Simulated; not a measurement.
# Sb and Li on Mg(0001), bridge start, 2x2 cell: work function, bands and core levels, part 2 of 6

Wanted: core-level shifts and unfolded surface bands for Sb and Li on Mg(0001), bridge start, 2x2 cell.

DFT, PBE, plane-wave PAW, default files, scalar-relativistic (the session's first sound run).

So far, work function, upper face (eV): step 2 (the clean face) 3.76.

## 3. Relaxing the atoms

System of this step: LiMg16Sb. The cell holds 18 atoms: 1 Sb, 1 Li and 16 Mg. Its edges and angles: a = 6.380 Å, b = 6.380 Å, c = 24.835 Å, α = 90.0°, β = 90.0°, γ = 60.0°. It derives from Mg. How the cell was made: adsorbate; added: Sb; second: Li; site: bridge; coverage 0.25 monolayer; cell: 2x2; on one face. Regions: ad, 2 atoms (1 Sb and 1 Li); L1, 4 atoms (4 Mg); L2, 4 atoms (4 Mg); L3, 4 atoms (4 Mg); rest, 4 atoms (4 Mg). Vacuum lies along c.

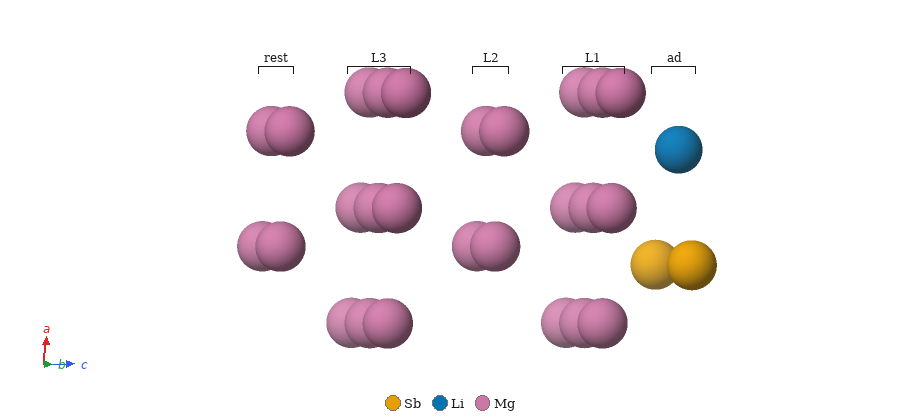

The cell of this step (antimony orange, lithium blue, magnesium pink). Some periodic images of atoms are drawn too.

The cut or typed positions aren't at rest, and spectra shift with geometry, so the relaxation comes first. 8 atoms are held to stand for the bulk. A dipole correction cancels the field between unlike faces.

Input file input.yaml:

```yaml
crystal:
  lattice:
    - [6.38, 0.0, 0.0]
    - [3.19, 5.5252420761, 0.0]
    - [0.0, 0.0, 24.835]
  atoms:
    - { symbol: Sb, position: [0.251897075, 0.0, 0.698006845] }
    - { symbol: Li, position: [0.75243648, 0.5, 0.69398027] }
    - { symbol: Mg, position: [0.0, 0.0, 0.61546205] }
    - { symbol: Mg, position: [0.5, 0.0, 0.61546205] }
    - { symbol: Mg, position: [0.0, 0.5, 0.61546205] }
    - { symbol: Mg, position: [0.5, 0.5, 0.61546205] }
    - { symbol: Mg, position: [0.833333333, 0.333333333, 0.510972418] }
    - { symbol: Mg, position: [0.333333333, 0.333333333, 0.510972418] }
    - { symbol: Mg, position: [0.833333333, 0.833333333, 0.510972418] }
    - { symbol: Mg, position: [0.333333333, 0.833333333, 0.510972418] }
    - { symbol: Mg, position: [0.0, 0.0, 0.406482786] }
    - { symbol: Mg, position: [0.5, 0.0, 0.406482786] }
    - { symbol: Mg, position: [0.0, 0.5, 0.406482786] }
    - { symbol: Mg, position: [0.5, 0.5, 0.406482786] }
    - { symbol: Mg, position: [0.833333333, 0.333333333, 0.301993155] }
    - { symbol: Mg, position: [0.333333333, 0.333333333, 0.301993155] }
    - { symbol: Mg, position: [0.833333333, 0.833333333, 0.301993155] }
    - { symbol: Mg, position: [0.333333333, 0.833333333, 0.301993155] }
kpoints:
  mp_grid: { grid: [6, 6, 1] }
scf:
  occupations: { method: fermi_dirac, width: 0.05 }
  n_extra_bands: 14
hamiltonian:
  xc: pbe
  pseudopotentials: { kind: paw }
output:
  forces: true
  write_potential: true
  volumetric_format: []
efield:
  axis: 3
  dipole_correction: true
relax:
  f_tol: 0.03
  max_steps: 45
  constraints: [{ sites: [10, 11, 12, 13, 14, 15, 16, 17] }]
```

Started as:

```bash
$ dft run input.yaml --threads 4 --pin off --max-ram 20480MiB --backend cpu --events-out ev --progress --plain --runs-dir out
```

Numbers of over 12 decimals in the logs are rounded to 6 here.

The log of the run:

```text
[...]
Crystal: 18 atoms, lattice volume = 875.460 Å³
Basis set: ecut = 420 eV, 17255 PW (Γ), exchange–correlation on 90×90×360 points (8 copies of the dense FFT grid, shifted against one another)
Bands: 103, of which v1, the nominal top of the filled ones, is band 89 counted from 1 (88 counted from 0)
Symmetry: 1 space group operations
[...]
k-points: 20 of 36 (time reversal used)
[...]
SCF iter   1: F=—  HF=-37467.690769 eV  |F-HF|=—  |Δ(HF+E_count)|=         —  Δρ=1.17e-3  dr2=1.98e-1  ethr=1.77e-3  p=-0.022 e·Å  D=-4.55e-3 V/Å  ΔV_dip=0.11 eV  dr2_dipole=5.92e-2  V_vac-E_F(+/−)=3.90/3.79 eV  ⟨swp⟩=13.3  Hψ=10823  notcnv=0  defer=25
[...]
SCF iter   6: F=-37467.681596 eV  HF=-37467.681597 eV  |F-HF|=4.58e-8  |Δ(HF+E_count)|=   2.42e-6  Δρ=3.85e-6  dr2=4.79e-7  ethr=3.40e-9  p=-0.044 e·Å  D=-9.04e-3 V/Å  ΔV_dip=0.22 eV  dr2_dipole=1.32e-7  V_vac-E_F(+/−)=3.97/3.74 eV  ⟨swp⟩=10.1  Hψ=14909  notcnv=0
SCF 1 converged in 6 iterations: F = -37467.681596 eV  dr2 = 4.79e-7
[...]
relax step   1: F+E_penalty+E_count = -37467.68159646 eV  Δ(F+E_penalty+E_count) = +0.000e0 eV  max|allowed force component| = 1.504e0 eV/Å  Δτ_max = 0.0000 Å  (6 SCF iters, dr2 threshold 2.25e-5 eV, accepted)
[...]
SCF iter   5: F=-37468.145850 eV  HF=-37468.145881 eV  |F-HF|=3.06e-5  |Δ(HF+E_count)|=   9.53e-5  Δρ=4.29e-5  dr2=4.33e-5  ethr=5.62e-8  p=-0.026 e·Å  D=-5.46e-3 V/Å  ΔV_dip=0.14 eV  dr2_dipole=1.34e-7  V_vac-E_F(+/−)=3.87/3.74 eV  ⟨swp⟩=11.3  Hψ=17198  notcnv=0
SCF 2 converged in 5 iterations: F = -37468.145850 eV  dr2 = 4.33e-5
[...]
relax step   2: F+E_penalty+E_count = -37468.14585009 eV  Δ(F+E_penalty+E_count) = -4.643e-1 eV  max|allowed force component| = 6.522e-1 eV/Å  Δτ_max = 0.1901 Å  (5 SCF iters, dr2 threshold 1.00e-4 eV, accepted)
SCF iter   1: F=—  HF=-37468.257743 eV  |F-HF|=—  |Δ(HF+E_count)|=         —  Δρ=1.05e-3  dr2=1.93e-1  ethr=5.78e-4  p=-0.026 e·Å  D=-5.46e-3 V/Å  ΔV_dip=0.14 eV  dr2_dipole=1.07e-1  V_vac-E_F(+/−)=3.86/3.72 eV  ⟨swp⟩=4.2  Hψ=3964  notcnv=0  defer=59
[...]
SCF iter   5: F=-37468.256222 eV  HF=-37468.256223 eV  |F-HF|=1.12e-6  |Δ(HF+E_count)|=   1.64e-5  Δρ=1.25e-5  dr2=3.82e-6  ethr=1.49e-8  p=0.013 e·Å  D=2.68e-3 V/Å  ΔV_dip=-0.07 eV  dr2_dipole=7.10e-8  V_vac-E_F(+/−)=3.67/3.74 eV  ⟨swp⟩=12.6  Hψ=17127  notcnv=0
SCF 3 converged in 5 iterations: F = -37468.256222 eV  dr2 = 3.82e-6
relax step   3: F+E_penalty+E_count = -37468.25622222 eV  Δ(F+E_penalty+E_count) = -1.104e-1 eV  max|allowed force component| = 2.519e-1 eV/Å  Δτ_max = 0.1949 Å  (5 SCF iters, dr2 threshold 2.66e-5 eV, accepted)
[... from here on, the SCF cycles and remarks between the steps are left out ...]
relax step   4: F+E_penalty+E_count = -37468.29542939 eV  Δ(F+E_penalty+E_count) = -3.921e-2 eV  max|allowed force component| = 1.222e-1 eV/Å  Δτ_max = 0.1932 Å  (6 SCF iters, dr2 threshold 9.46e-6 eV, accepted)
relax step   5: F+E_penalty+E_count = -37468.32472266 eV  Δ(F+E_penalty+E_count) = -2.929e-2 eV  max|allowed force component| = 1.629e-1 eV/Å  Δτ_max = 0.1949 Å  (6 SCF iters, dr2 threshold 2.23e-6 eV, accepted)
relax step   6: F+E_penalty+E_count = -37468.36854961 eV  Δ(F+E_penalty+E_count) = -4.383e-2 eV  max|allowed force component| = 1.537e-1 eV/Å  Δτ_max = 0.1948 Å  (6 SCF iters, dr2 threshold 6.24e-6 eV, accepted)
relax step   7: F+E_penalty+E_count = -37468.42027640 eV  Δ(F+E_penalty+E_count) = -5.173e-2 eV  max|allowed force component| = 1.281e-1 eV/Å  Δτ_max = 0.1900 Å  (5 SCF iters, dr2 threshold 2.10e-5 eV, accepted)
relax step   8: F+E_penalty+E_count = -37468.46511192 eV  Δ(F+E_penalty+E_count) = -4.484e-2 eV  max|allowed force component| = 9.612e-2 eV/Å  Δτ_max = 0.2000 Å  (5 SCF iters, dr2 threshold 1.14e-5 eV, accepted)
relax step   9: F+E_penalty+E_count = -37468.48258769 eV  Δ(F+E_penalty+E_count) = -1.748e-2 eV  max|allowed force component| = 5.060e-2 eV/Å  Δτ_max = 0.2000 Å  (5 SCF iters, dr2 threshold 5.20e-6 eV, accepted)
relax step  10: F+E_penalty+E_count = -37468.48685794 eV  Δ(F+E_penalty+E_count) = -4.270e-3 eV  max|allowed force component| = 1.123e-1 eV/Å  Δτ_max = 0.1946 Å  (7 SCF iters, accepted)
relax step  11: F+E_penalty+E_count = -37468.48956845 eV  Δ(F+E_penalty+E_count) = -2.711e-3 eV  max|allowed force component| = 6.034e-3 eV/Å  Δτ_max = 0.0564 Å  (5 SCF iters, dr2 threshold 3.49e-6 eV, accepted)
relax step  12: F+E_penalty+E_count = -37468.48956867 eV  Δ(F+E_penalty+E_count) = -2.217e-7 eV  max|allowed force component| = 5.994e-3 eV/Å  Δτ_max = 0.0000 Å  (3 SCF iters, accepted)
SCF iter   1: F=—  HF=-37468.489782 eV  |F-HF|=—  |Δ(HF+E_count)|=         —  Δρ=1.77e-4  dr2=7.43e-4  ethr=8.41e-6  p=0.040 e·Å  D=8.35e-3 V/Å  ΔV_dip=-0.21 eV  dr2_dipole=1.63e-4  V_vac-E_F(+/−)=3.54/3.75 eV  ⟨swp⟩=3.1  Hψ=4662  notcnv=0  defer=68
[...]
SCF iter   6: F=-37468.489714 eV  HF=-37468.489714 eV  |F-HF|=1.28e-8  |Δ(HF+E_count)|=   3.37e-8  Δρ=9.13e-7  dr2=2.04e-8  ethr=5.62e-11  p=0.041 e·Å  D=8.39e-3 V/Å  ΔV_dip=-0.21 eV  dr2_dipole=2.04e-9  V_vac-E_F(+/−)=3.54/3.75 eV  ⟨swp⟩=10.2  Hψ=12373  notcnv=0
SCF 13 converged in 6 iterations: F = -37468.489714 eV  dr2 = 2.04e-8
relax step  13: F+E_penalty+E_count = -37468.48971358 eV  Δ(F+E_penalty+E_count) = -1.449e-4 eV  max|allowed force component| = 6.724e-3 eV/Å  Δτ_max = 0.0366 Å  (6 SCF iters, accepted)
NSCF: frozen V_eff on 20 k-points
[...]
SCF converged after 6 iterations
Free energy (F): -37468.489714 eV
[...]
Internal energy: -37468.410765 eV  (E = F + TS)
E sigma→0 (E₀):  -37468.450239 eV
Entropy (-TS):   -0.078948 eV (-4.386 meV/atom)
Fermi energy:    0.853019 eV
Dipole field:    D = 0.008415 V/Å  (p = 0.040712 e·Å, saw-weighted, corrected)
Work function:   Φ+ = 3.5365 eV   Φ− = 3.7455 eV
[...]
--- Forces (eV/Å), atoms counted from 1 ---
  atom   1  Sb    -0.00114444     0.00164004    -0.00589621
  atom   2  Li     0.00099884    -0.00112565     0.00045090
  atom   3  Mg     0.00556265    -0.00256712     0.00243277
  atom   4  Mg    -0.00567637    -0.00269131     0.00117011
  atom   5  Mg     0.00226911    -0.00101363     0.00012724
  atom   6  Mg    -0.00172029     0.00672388     0.00347007
  atom   7  Mg     0.00179470     0.00053474    -0.00003339
  atom   8  Mg    -0.00215359    -0.00108820    -0.00057366
  atom   9  Mg    -0.00254396    -0.00266826    -0.00004378
  atom  10  Mg     0.00266920     0.00044288     0.00149621
  atom  11  Mg    -0.02969159     0.00168124     0.01449259
  atom  12  Mg     0.03076263     0.01785119     0.06584375
  atom  13  Mg     0.01744860     0.01077075     0.12066173
  atom  14  Mg    -0.01370181    -0.02575897     0.01405686
  atom  15  Mg    -0.00197761    -0.00151341    -0.05355802
  atom  16  Mg    -0.00093527    -0.00148659    -0.05080631
  atom  17  Mg    -0.00145791     0.00012588    -0.05081554
  atom  18  Mg    -0.00049801     0.00014136    -0.06249840
  max |Σ_I F_I| component: 2.31e-5 eV/Å
--- Band table (eV; the first three rows and the last of 20) ---
  k-point 0: bands = [... 85 lower, -0.2858, -0.2659, -0.1889, -0.1285, 0.0174, 0.6172, 0.9753, 1.0911, ... 10 higher]
  k-point 1: bands = [... 85 lower, -0.0974, -0.0371, 0.0898, 0.3194, 0.5087, 0.8778, 1.1235, 1.1903, ... 10 higher]
  k-point 2: bands = [... 85 lower, 0.0873, 0.4103, 0.7102, 0.8048, 0.9711, 1.4090, 1.6595, 1.8842, ... 10 higher]
  k-point 19: bands = [... 85 lower, 0.1460, 0.2583, 0.5882, 0.9491, 1.6564, 1.6954, 2.2740, 2.4316, ... 10 higher]
--- Relaxed structure (13 steps of the walk, 13 accepted, 0 SCFs on fresh bases) ---
  F+E_penalty+E_count = -37468.48971358 eV   max|allowed force component| = 6.724e-3 eV/Å
  atoms:
    - { symbol: Sb, position: [0.320576, -0.180367, 0.703157] }
    - { symbol: Li, position: [0.804311, 0.308196, 0.714046] }
    - { symbol: Mg, position: [-0.00245361, 0.00546103, 0.613016] }
    - { symbol: Mg, position: [0.506196, 0.00648974, 0.621423] }
    - { symbol: Mg, position: [0.00314734, 0.503732, 0.614649] }
    - { symbol: Mg, position: [0.505194, 0.497704, 0.612814] }
    - { symbol: Mg, position: [0.834566, 0.334826, 0.509378] }
    - { symbol: Mg, position: [0.332720, 0.332028, 0.511742] }
    - { symbol: Mg, position: [0.831762, 0.833160, 0.511771] }
    - { symbol: Mg, position: [0.334019, 0.834423, 0.510009] }
    - { symbol: Mg, position: [0.0, 0.0, 0.406482786] }
    - { symbol: Mg, position: [0.5, 0.0, 0.406482786] }
    - { symbol: Mg, position: [2.7755575615628914e-17, 0.500000, 0.406482786] }
    - { symbol: Mg, position: [0.500000, 0.500000, 0.406482786] }
    - { symbol: Mg, position: [0.833333, 0.333333, 0.301993] }
    - { symbol: Mg, position: [0.333333, 0.333333, 0.301993] }
    - { symbol: Mg, position: [0.833333, 0.833333333, 0.301993] }
    - { symbol: Mg, position: [0.333333, 0.833333333, 0.301993] }
```

Run time: 7.5 min. Hardware: 4 threads of Arm Neoverse V1, shared host; peak memory 2.7 GiB; 30 min of CPU time.

Step by step:

```csv
step,energy less that of the first step (eV),largest force component (eV/Å)
1,0.0000,1.5038
2,-0.4643,0.6522
3,-0.5746,0.2519
4,-0.6138,0.1222
5,-0.6431,0.1629
6,-0.6870,0.1537
7,-0.7387,0.1281
8,-0.7835,0.0961
9,-0.8010,0.0506
10,-0.8053,0.1123
11,-0.8080,0.0060
12,-0.8080,0.0060
13,-0.8081,0.0067
```

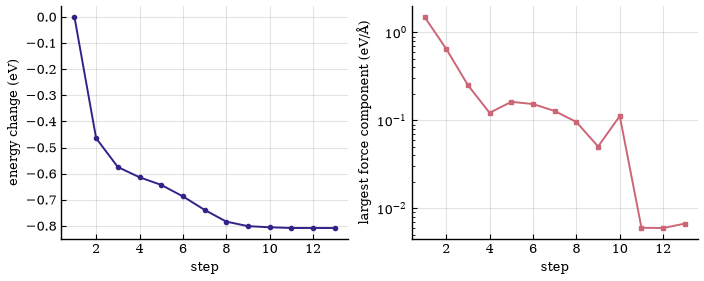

Energy and largest force along the relaxation.

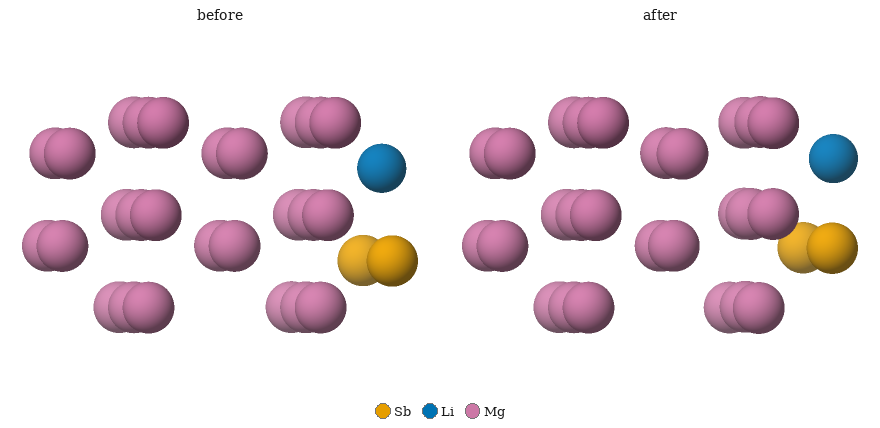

The structure before and after the relaxation, drawn at the same scale.

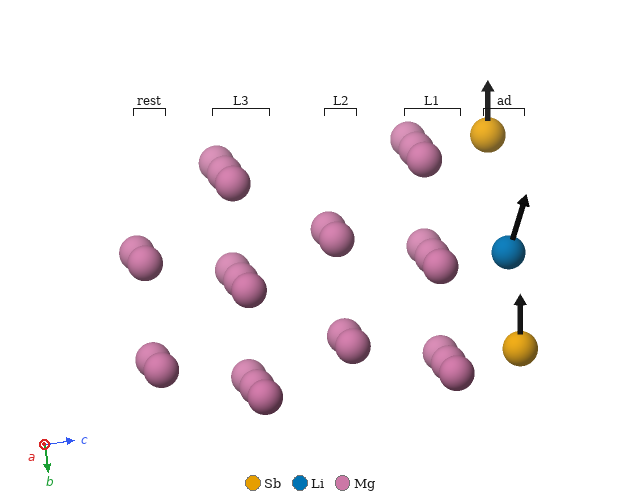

Displacements in the relaxation, scaled; the longest in the cell stands for 1.20 Å. Some periodic images of atoms are drawn too.

The atoms that moved most (Å):

```
atom      dx      dy      dz  length
 Li2  -0.281  -1.060   0.498   1.204
 Sb1  -0.137  -0.997   0.128   1.014
 Mg4   0.060   0.036   0.148   0.164
 Mg6   0.026  -0.013  -0.066   0.072
 Mg3   0.002   0.030  -0.061   0.068
 Mg5   0.032   0.021  -0.020   0.043
 Mg7   0.013   0.008  -0.040   0.042
Mg10   0.008   0.006  -0.024   0.026
```

Final coordinates:

```cif
data_structure
_symmetry_space_group_name_H-M 'P 1'
_symmetry_Int_Tables_number 1
_cell_length_a 6.3800
_cell_length_b 6.3800
_cell_length_c 24.8350
_cell_angle_alpha 90.000
_cell_angle_beta 90.000
_cell_angle_gamma 60.000
_cell_volume 875.46
loop_
_atom_site_label
_atom_site_type_symbol
_atom_site_fract_x
_atom_site_fract_y
_atom_site_fract_z
_atom_site_occupancy
Sb1 Sb 0.32058 0.81963 0.70316 1
Li2 Li 0.80431 0.30820 0.71405 1
Mg3 Mg 0.99755 0.00546 0.61302 1
Mg4 Mg 0.50620 0.00649 0.62142 1
Mg5 Mg 0.00315 0.50373 0.61465 1
Mg6 Mg 0.50519 0.49770 0.61281 1
Mg7 Mg 0.83457 0.33483 0.50938 1
Mg8 Mg 0.33272 0.33203 0.51174 1
Mg9 Mg 0.83176 0.83316 0.51177 1
Mg10 Mg 0.33402 0.83442 0.51001 1
Mg11 Mg 0.00000 0.00000 0.40648 1
Mg12 Mg 0.50000 0.00000 0.40648 1
Mg13 Mg 0.00000 0.50000 0.40648 1
Mg14 Mg 0.50000 0.50000 0.40648 1
Mg15 Mg 0.83333 0.33333 0.30199 1
Mg16 Mg 0.33333 0.33333 0.30199 1
Mg17 Mg 0.83333 0.83333 0.30199 1
Mg18 Mg 0.33333 0.83333 0.30199 1
```

Numbers from this step:

```yaml
free_energy: -37468.4897 eV
energy_at_zero_smearing: -37468.4502 eV
smearing_term_ts: 0.07895 eV
fermi_energy: 0.8530 eV
symmetry_operations: 1
work_function_upper_face: 3.537 eV
work_function_lower_face: 3.745 eV
```

The relaxation ends 45 meV an atom lower, with a largest force component of 0.0067 eV/Å on the free atoms. Between step 2 and this run (18 atoms) the value for the work function, upper face moves from 3.76 eV to 3.54 eV (-6 %).

[end of part 2 of 6]

[Logs are printed without paths, hosts, clocks, repeated set-up lines and the standing remarks that a program may print on its own settings, such as how far it seeks lower states.]

[Hosts, paths, dates, database ids (printed as entryN), source tags and the programs' standing remarks are cut or masked in the printed files.]

[Maps of the electrostatic potential energy from the program leave out the sawtooth potential of an applied field or a dipole correction, so their vacuum need not be flat; work functions include it.]
